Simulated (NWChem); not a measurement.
Run report: GeH$_{3}$F, excited-state calculation

- system: GeH$_{3}$F
- method: EOM-CCSD/6-31G**/LANL2DZ, RHF, core potentials LANL2DZ (NWChem 7.3.0)

The geometry comes from this level: GFN2-xTB.

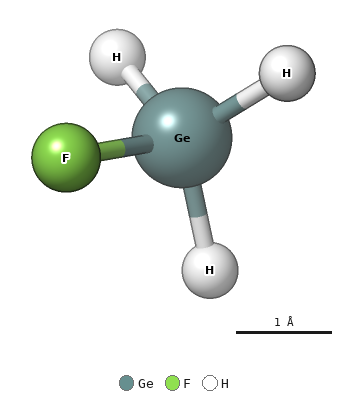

**Figure 1.** The structure as given in the input (ball-and-stick view, seen at a tilt). Sticks mark near contacts. Bond lengths as drawn: F–Ge 1.73 Å and Ge–H 1.49 Å.

Input file:
```
start a
title "FGeH3 eom-ccsd"
memory 2200 mb
charge 0

geometry units au noautosym nocenter noautoz
  Ge -0.00238105  0.00136060 -0.26407033
  F   0.01938859 -0.03441191  3.01396199
  H   2.73740057  0.02218538 -0.93467744
  H  -1.38293937  2.38245331 -0.87970531
  H  -1.37146873 -2.37158739 -0.93550892
end

basis spherical bse
  Ge library LANL2DZ
  F library 6-31G**
  H library 6-31G**
end

ecp bse
  Ge library LANL2DZ
end

scf
  maxiter 60
  noprint "final vectors analysis"
end

tce
  scf
  ccsd
  freeze core 1
  maxiter 100
  nroots 1
end

task tce energy
```

Command:
```bash
nwchem a.nw > a.out
```

The program's output:
```
Northwest Computational Chemistry Package (NWChem) 7.3.0
             --------------------------------------------------------

           Job information
           ---------------

    nwchem branch   = 7.3.0
    use scalapack   = T
    input           = a.nw
    prefix          = a.
    data base       = ./a.db
    status          = startup
    nproc           =        1

           Memory information
           ------------------

    heap     =     72089594 doubles =      550.0 Mbytes
    stack    =     72089599 doubles =      550.0 Mbytes
    global   =    144179200 doubles =     1100.0 Mbytes (distinct from heap & stack)
    total    =    288358393 doubles =     2200.0 Mbytes
    verify   = yes
    hardfail = no

           Directory information
           ---------------------

  0 permanent = .
  0 scratch   = .

                                NWChem Input Module
                                -------------------

                                  FGeH3 eom-ccsd
                                  --------------

                             Geometry "geometry" -> ""
                             -------------------------

 Output coordinates in a.u. (scale by  1.000000000 to convert to a.u.)

  No.       Tag          Charge          X              Y              Z
 ---- ---------------- ---------- -------------- -------------- --------------
    1 Ge                  32.0000    -0.00238105     0.00136060    -0.26407033
    2 F                    9.0000     0.01938859    -0.03441191     3.01396199
    3 H                    1.0000     2.73740057     0.02218538    -0.93467744
    4 H                    1.0000    -1.38293937     2.38245331    -0.87970531
    5 H                    1.0000    -1.37146873    -2.37158739    -0.93550892

      Atomic Mass
      -----------

      Ge                73.921900
      F                 18.998400
      H                  1.007825

 Effective nuclear repulsion energy (a.u.)     128.1491180749

            Nuclear Dipole moment (a.u.)
            ----------------------------
        X                 Y               Z
 ---------------- ---------------- ----------------
     0.0812961800    -0.2331166900    15.9255156800

            XYZ format geometry
            -------------------
     5
 geometry
 Ge                   -0.00126000     0.00072000    -0.13974001
 F                     0.01026000    -0.01821000     1.59492011
 H                     1.44857010     0.01174000    -0.49461004
 H                    -0.73182005     1.26074009    -0.46552004
 H                    -0.72575005    -1.25499009    -0.49505004

 ==============================================================================
                                internuclear distances
 ------------------------------------------------------------------------------
       center one      |      center two      | atomic units |       a.u.
 ------------------------------------------------------------------------------
    2 F                |   1 Ge               |     3.27830  |     3.27830
    3 H                |   1 Ge               |     2.82074  |     2.82074
    4 H                |   1 Ge               |     2.82038  |     2.82038
    5 H                |   1 Ge               |     2.82066  |     2.82066
 ------------------------------------------------------------------------------
                         number of included internuclear distances:          4
 ==============================================================================

 ==============================================================================
                                 internuclear angles
 ------------------------------------------------------------------------------
        center 1       |       center 2       |       center 3       |  degrees
 ------------------------------------------------------------------------------
    2 F                |   1 Ge               |   3 H                |   103.38
    2 F                |   1 Ge               |   4 H                |   103.34
    2 F                |   1 Ge               |   5 H                |   103.42
    3 H                |   1 Ge               |   4 H                |   114.67
    3 H                |   1 Ge               |   5 H                |   114.90
    4 H                |   1 Ge               |   5 H                |   114.88
 ------------------------------------------------------------------------------
                            number of included internuclear angles:          6
 ==============================================================================

                      Basis "ao basis" -> "" (spherical)
                      -----
  [basis functions not shown]

 Summary of "ao basis" -> "" (spherical)
 ------------------------------------------------------------------------------
       Tag                 Description            Shells   Functions and Types
 ---------------- ------------------------------  ------  ---------------------
 Ge                         LANL2DZ                  4        8   2s2p
 F                          6-31G**                  6       14   3s2p1d
 H                          6-31G**                  3        5   2s1p

                 ECP       "ecp basis" -> "" (cartesian)
                -----
  [basis functions not shown]

                                 NWChem SCF Module
                                 -----------------

                                  FGeH3 eom-ccsd

  ao basis        = "ao basis"
  functions       =    37
  atoms           =     5
  closed shells   =     8
  open shells     =     0
  charge          =   0.00
  wavefunction    = RHF
  input vectors   = atomic
  output vectors  = ./a.movecs
  use symmetry    = F
  symmetry adapt  = F

 Summary of "ao basis" -> "ao basis" (spherical)
 ------------------------------------------------------------------------------
       Tag                 Description            Shells   Functions and Types
 ---------------- ------------------------------  ------  ---------------------
 Ge                         LANL2DZ                  4        8   2s2p
 F                          6-31G**                  6       14   3s2p1d
 H                          6-31G**                  3        5   2s1p

 Forming initial guess at       0.1s

      Superposition of Atomic Density Guess
      -------------------------------------

 Sum of atomic energies:        -104.99321141

      Non-variational initial energy
      ------------------------------

 Total energy =    -104.296351
 1-e energy   =    -188.244139
 2-e energy   =      62.448769
 HOMO         =      -0.419416
 LUMO         =       0.036010

 Starting SCF solution at       0.2s

 ----------------------------------------------
         Quadratically convergent ROHF

 Convergence threshold     :          1.000E-04
 Maximum no. of iterations :           60
 Final Fock-matrix accuracy:          1.000E-07
 ----------------------------------------------

              iter       energy          gnorm     gmax       time
             ----- ------------------- --------- --------- --------
                 1     -104.7836200220  8.75D-01  3.09D-01      0.3
                 2     -104.8228907453  2.07D-01  6.05D-02      0.5
                 3     -104.8265849126  1.24D-02  3.60D-03      0.8
                 4     -104.8266023811  4.76D-05  1.52D-05      1.3

       Final RHF  results
       ------------------

         Total SCF energy =   -104.826602381061
      One-electron energy =   -190.069327662775
      Two-electron energy =     63.743705750059
 Nuclear repulsion energy =     21.499019531656

        Time for solution =      1.1s

             Final eigenvalues
             -----------------

              1
    1  -26.2271
    2   -1.5091
    3   -0.7649
    4   -0.6064
    5   -0.6064
    6   -0.5904
    7   -0.4934
    8   -0.4931
    9    0.1120
   10    0.1963
   11    0.1969
   12    0.2269
   13    0.4006
   14    0.4006
   15    0.5250
   16    0.9588
   17    1.1983
   18    1.1986

 center of mass
 --------------
 x =   0.00182607 y =  -0.00541862 z =   0.36446831

 moments of inertia (a.u.)
 ------------------
         178.942415675541          -0.006678656537          -1.033376398780
          -0.006678656537         178.915535243335           1.704673720621
          -1.033376398780           1.704673720621          22.791620312648

  Mulliken analysis of the total density
  --------------------------------------

    Atom       Charge   Shell Charges
 -----------   ------   -------------------------------------------------------
    1 Ge   4     2.70   0.28  0.88  1.35  0.19
    2 F    9     9.67   2.00  0.91  3.28  1.07  2.40  0.01
    3 H    1     1.21   0.52  0.69  0.01
    4 H    1     1.21   0.52  0.69  0.01
    5 H    1     1.21   0.52  0.69  0.01

       Multipole analysis of the density wrt the origin
       ------------------------------------------------

     L   x y z        total         open         nuclear
     -   - - -        -----         ----         -------
     0   0 0 0      0.000000      0.000000     16.000000

     1   1 0 0     -0.008639      0.000000      0.147966
     1   0 1 0      0.010006      0.000000     -0.271213
     1   0 0 1     -1.148030      0.000000     23.319485

     2   2 0 0    -14.376920      0.000000     11.290216
     2   1 1 0      0.000209      0.000000      0.012482
     2   1 0 1     -0.016766      0.000000      0.469457
     2   0 2 0    -14.377037      0.000000     11.311668
     2   0 1 1      0.032004      0.000000     -0.832835
     2   0 0 2    -17.118030      0.000000     84.557315

                   NWChem Extensible Many-Electron Theory Module
                   ---------------------------------------------

              ======================================================
                   This portion of the program was automatically
                  generated by a Tensor Contraction Engine (TCE).
                  The development of this portion of the program
                 and TCE was supported by US Department of Energy,
                Office of Science, Office of Basic Energy Science.
                      TCE is a product of Battelle and PNNL.
              ======================================================

                                  FGeH3 eom-ccsd

            General Information
            -------------------
      Number of processors :     1
         Wavefunction type : Restricted Hartree-Fock
          No. of electrons :    16
           Alpha electrons :     8
            Beta electrons :     8
           No. of orbitals :    74
            Alpha orbitals :    37
             Beta orbitals :    37
        Alpha frozen cores :     1
         Beta frozen cores :     1
     Alpha frozen virtuals :     0
      Beta frozen virtuals :     0
         Spin multiplicity : singlet
    Number of AO functions :    37
       Number of AO shells :    19
        Use of symmetry is : off
      Symmetry adaption is : off
         Schwarz screening : 0.10D-09

          Correlation Information
          -----------------------
          Calculation type : Coupled-cluster singles & doubles
   Perturbative correction : none
            Max iterations :      100
        Residual threshold : 0.10D-06
     T(0) DIIS level shift : 0.00D+00
     L(0) DIIS level shift : 0.00D+00
     T(1) DIIS level shift : 0.00D+00
     L(1) DIIS level shift : 0.00D+00
     T(R) DIIS level shift : 0.00D+00
     T(I) DIIS level shift : 0.00D+00
   CC-T/L Amplitude update :  5-th order DIIS
               Target root :     1
           Target symmetry : none
      Symmetry restriction : off
   Dipole & oscillator str : off
                I/O scheme : Global Array Library
        L-threshold :  0.10D-06
        EOM-threshold :  0.10D-06
 no EOMCCSD initial starts read in
 TCE RESTART OPTIONS
 READ_INT:   F
 WRITE_INT:  F
 READ_TA:    F
 WRITE_TA:   F
 READ_XA:    F
 WRITE_XA:   F
 READ_IN3:   F
 WRITE_IN3:  F
 SLICE:      F
 D4D5:       F
 quantumc:   F
 qrotation:  F
 pwtce:      F
 qducc:      F
 nacto:                         0
 nrotv:                         0
 nrot:                          0

            Memory Information
            ------------------
          Available GA space size is     144177831 doubles
          Available MA space size is     144171884 doubles

 Maximum block size        32 doubles

 tile_dim =     29

 Block   Spin    Irrep     Size     Offset   Alpha
 -------------------------------------------------
   1    alpha     a      7 doubles       0       1
   2    beta      a      7 doubles       7       1
   3    alpha     a     29 doubles      14       3
   4    beta      a     29 doubles      43       3

 Global array virtual files algorithm will be used

 Parallel file system coherency ......... OK

 Fock matrix recomputed
 1-e file size   =             1296
 1-e file name   = ./a.f1

 tce_ao2e: fast2e=1
 half-transformed integrals in memory

 2-e (intermediate) file size =         4766858
 2-e (intermediate) file name = ./a.v2i

 tce_mo2e: fast2e=1
 2-e integrals stored in memory

 2-e file size   =          2874265
 2-e file name   = ./a.v2
 T1-number-of-tasks                    1

 t1 file size   =              203
 t1 file name   = ./a.t1
 t1 file handle =       -999
 T2-number-of-boxes                    2

 t2 file size   =            82418
 t2 file name   = ./a.t2
 t2 file handle =       -996
CCSD iterations
 ---------------------------------------------------------
 Iter          Residuum       Correlation     Cpu    Wall
 ---------------------------------------------------------
NEW TASK SCHEDULING
CCSD_T1_NTS --- OK
CCSD_T2_NTS --- OK
    1   0.1224943808695  -0.2515450022365     0.1     0.1
    2   0.0352224986140  -0.2622828323152     0.1     0.1
    3   0.0122332806876  -0.2672701847741     0.1     0.1
    4   0.0047750153391  -0.2684372743657     0.1     0.1
    5   0.0018390524587  -0.2689451887103     0.1     0.1
 MICROCYCLE DIIS UPDATE:                    5                    5
    6   0.0003588517517  -0.2691664262045     0.1     0.1
    7   0.0001432777143  -0.2691937968946     0.1     0.1
    8   0.0000644979385  -0.2691964758770     0.1     0.1
    9   0.0000335622144  -0.2691967402420     0.1     0.1
   10   0.0000161757063  -0.2691976925323     0.1     0.1
 MICROCYCLE DIIS UPDATE:                   10                    5
   11   0.0000033494251  -0.2691979721457     0.1     0.1
   12   0.0000014891465  -0.2691981729509     0.1     0.1
   13   0.0000006551891  -0.2691982169733     0.1     0.1
   14   0.0000003682365  -0.2691982161914     0.1     0.1
   15   0.0000001875996  -0.2691982175193     0.1     0.1
 MICROCYCLE DIIS UPDATE:                   15                    5
   16   0.0000000396978  -0.2691982130517     0.1     0.1
 -----------------------------------------------------------------
 Iterations converged
 CCSD correlation energy / hartree =        -0.269198213051676
 CCSD total energy / hartree       =      -105.095800594112333

 Singles contributions

 Doubles contributions

 Ground-state symmetry is a

 =========================================
 =========================================
 Dim. of EOMCC iter. space      500

 x1 file size   =              203

 x2 file size   =            82418

 EOMCCSD SOLVER TYPE  1
  maxdiff =   0.60606129203377823

 No. of initial right vectors    2

 EOM-CCSD right-hand side iterations
 --------------------------------------------------------------
      Residuum       Omega / hartree  Omega / eV    Cpu    Wall
 --------------------------------------------------------------

 Iteration   1 using    2 trial vectors
   0.5318294031840   0.4104902748192   11.17001     0.2     0.2

 Iteration   2 using    3 trial vectors
   0.1604791132345   0.3408262915234    9.27436     0.1     0.1

 Iteration   3 using    4 trial vectors
   0.0721133132347   0.3283609272951    8.93516     0.1     0.1

 Iteration   4 using    5 trial vectors
   0.0598608192350   0.3231825124171    8.79425     0.1     0.1

 Iteration   5 using    6 trial vectors
   0.0414596823408   0.3202064064139    8.71326     0.1     0.1

 Iteration   6 using    7 trial vectors
   0.0326783384192   0.3174377016144    8.63792     0.1     0.1

 Iteration   7 using    8 trial vectors
   0.0150764303798   0.3170400209406    8.62710     0.1     0.1

 Iteration   8 using    9 trial vectors
   0.0076446177611   0.3170614746554    8.62769     0.1     0.1

 Iteration   9 using   10 trial vectors
   0.0043996608430   0.3169979222347    8.62596     0.1     0.1

 Iteration  10 using   11 trial vectors
   0.0026450188420   0.3170217758558    8.62661     0.1     0.1

 Iteration  11 using   12 trial vectors
   0.0013708870629   0.3170149762356    8.62642     0.1     0.1

 Iteration  12 using   13 trial vectors
   0.0008045587982   0.3170006838859    8.62603     0.1     0.1

 Iteration  13 using   14 trial vectors
   0.0003970880361   0.3170037010409    8.62611     0.1     0.1

 Iteration  14 using   15 trial vectors
   0.0001855255303   0.3170044800185    8.62613     0.1     0.1

 Iteration  15 using   16 trial vectors
   0.0000778180926   0.3170038072725    8.62612     0.1     0.1

 Iteration  16 using   17 trial vectors
   0.0000431495534   0.3170043142019    8.62613     0.1     0.1

 Iteration  17 using   18 trial vectors
   0.0000308303382   0.3170040787999    8.62612     0.1     0.1

 Iteration  18 using   19 trial vectors
   0.0000394000325   0.3170037440703    8.62611     0.1     0.1

 Iteration  19 using   20 trial vectors
   0.0000503004787   0.3170036939003    8.62611     0.1     0.1

 Iteration  20 using   21 trial vectors
   0.0000818518339   0.3170032435900    8.62610     0.1     0.1

 Iteration  21 using   22 trial vectors
   0.0001692264398   0.3170041826201    8.62613     0.1     0.1

 Iteration  22 using   23 trial vectors
   0.0002304838828   0.3170056999742    8.62617     0.1     0.1

 Iteration  23 using   24 trial vectors
   0.0001707588248   0.3170039720313    8.62612     0.1     0.1

 Iteration  24 using   25 trial vectors
   0.0001123629673   0.3170039270115    8.62612     0.1     0.1

 Iteration  25 using   26 trial vectors
   0.0000727882046   0.3170037934107    8.62612     0.1     0.1

 Iteration  26 using   27 trial vectors
   0.0000367401629   0.3170036286169    8.62611     0.1     0.1

 Iteration  27 using   28 trial vectors
   0.0000122936279   0.3170037964484    8.62612     0.1     0.1

 Iteration  28 using   29 trial vectors
   0.0000044710659   0.3170038578612    8.62612     0.1     0.1

 Iteration  29 using   30 trial vectors
   0.0000019262331   0.3170038537444    8.62612     0.1     0.1

 Iteration  30 using   31 trial vectors
   0.0000009142330   0.3170038534486    8.62612     0.1     0.1

 Iteration  31 using   32 trial vectors
   0.0000005377628   0.3170038549509    8.62612     0.1     0.1

 Iteration  32 using   33 trial vectors
   0.0000003708736   0.3170038511700    8.62612     0.1     0.1

 Iteration  33 using   34 trial vectors
   0.0000002273120   0.3170038537556    8.62612     0.1     0.1

 Iteration  34 using   35 trial vectors
   0.0000001140020   0.3170038533691    8.62612     0.1     0.1

 Iteration  35 using   36 trial vectors
   0.0000000577897   0.3170038532025    8.62612     0.1     0.1
 --------------------------------------------------------------
 Iterations converged
 ------------------

 Excitation energy / hartree =        0.317003853202497
                   / eV      =        8.626117414719404
 largest EOMCCSD amplitudes: R1 and R2

 Singles contributions
     9a   (alpha) ---     5a   (alpha)       -0.3250873770
     9a   (alpha) ---     8a   (alpha)        0.8448051642
    12a   (alpha) ---     5a   (alpha)       -0.1197264780
    15a   (alpha) ---     8a   (alpha)        0.1126157838

 Doubles contributions

 Task  times  cpu:        7.4s     wall:        7.4s
 Total times  cpu:        7.4s     wall:        7.4s
```

Results in brief:

```json
{"quantity": "outcome", "value": "converged"}
{"quantity": "total energy", "value": "−105.095801 hartree"}
{"quantity": "SCF energy", "value": "−104.826602 hartree"}
{"quantity": "CCSD energy", "value": "−105.095801 hartree"}
{"quantity": "correlation energy", "value": "−0.269198 hartree"}
{"quantity": "basis functions", "value": "37"}
{"quantity": "hardware", "value": "1 thread of Intel Xeon @ 2.50GHz (Skylake/Cascade Lake), 64 GiB of memory available, shared host"}
{"quantity": "wall time", "value": "8.1 s"}
{"quantity": "peak memory", "value": "0.17 GiB"}
```

Remarks:

The record of the run, not the program, notes: roots carry no spin label and some may be missed.
